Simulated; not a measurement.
Consider C$_{3}$H$_{7}$NSi (SMILES NC#CC[SiH3]).

```xyz
12

N     1.3005    2.6147   -0.4638
C     0.9438    1.3791   -0.0639
C     0.6690    0.2500    0.2548
C     0.2789   -1.1007    0.5946
Si   -1.3612   -1.5220   -0.2412
H     0.5373    3.2048   -0.7595
H     1.9324    3.0985    0.1565
H     0.1527   -1.2296    1.6756
H     1.0253   -1.8334    0.2669
H    -1.2209   -1.4223   -1.7161
H    -1.7630   -2.9110    0.1146
H    -2.4179   -0.5834    0.2158
```

Geometry: PBE0-D4/def2-TZVP.

All numbers below come from RKS PBE0-D4/def2-TZVPP.

Predict the electron density and electron localisation function between the atoms.

C–C (1.20 Å): ρ is about 2.8 e/Å³ halfway; the ELF peaks at about 0.80 between the atoms (a multiple bond).
C–N (1.35 Å): ρ at the midpoint is about 2.4 e/Å³; the ELF peaks at about 0.90 between the atoms: a covalent bond.
C–Si (1.89 Å): the density is about 0.93 e/Å³ at the midpoint; the ELF peaks at about 0.95 between the atoms: localised, covalent bonding.
Si–H (1.49 Å): ρ at the midpoint is about 0.81 e/Å³; the ELF climbs to about 1 towards the hydrogen, as it does in any bond to H.

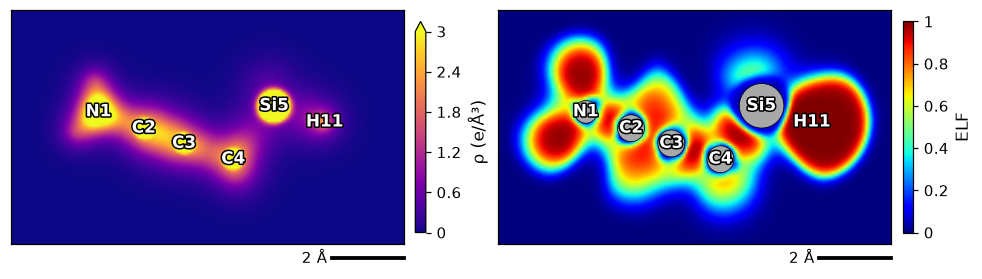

Computed electron density and electron localisation function on the plane of atoms C4, Si5 and H11, in this order. Grey discs cover the atomic cores in the ELF map. 

Cost: the PBE0-D4/def2-TZVPP single point behind this (12 atoms in its input) needed 2.5 s on 4 threads of AMD EPYC 7B13. Launch command: `dft run in.yaml --threads 4 --pin off --events-out ev --progress --plain --max-ram 10444MiB`. The host was shared with other jobs. The program was a development build.
